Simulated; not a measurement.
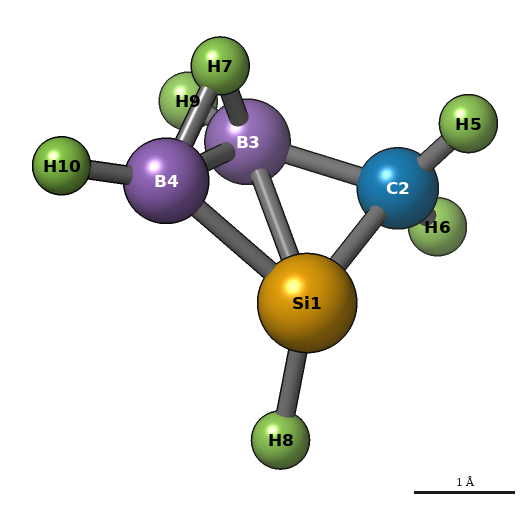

Orthographic view with a scale bar. The geometry was computed by an optimisation with PBE0-D4/def2-TZVP. No frequency run is at hand to confirm it as a minimum.

Reconstruct the coordinates (Å) as seen: x to the right, y up, z towards the viewer, origin at the mean of the atomic positions.

```xyz
10
CH6B2Si
Si   0.30  -1.10   0.68
C    1.22   0.05  -0.47
B   -0.30   0.52  -0.51
B   -1.12   0.13   0.92
H    1.93   0.71   0.02
H    1.62  -0.33  -1.40
H   -0.58   1.29   0.59
H    0.03  -2.49   0.19
H   -0.90   0.93  -1.45
H   -2.18   0.28   1.43
```

The PBE0-D4/def2-TZVP run behind this (10 atoms in its input) took 36 s of wall time on 2 threads of Intel Xeon Platinum 8223CL. The host was shared, and the program was a development build.
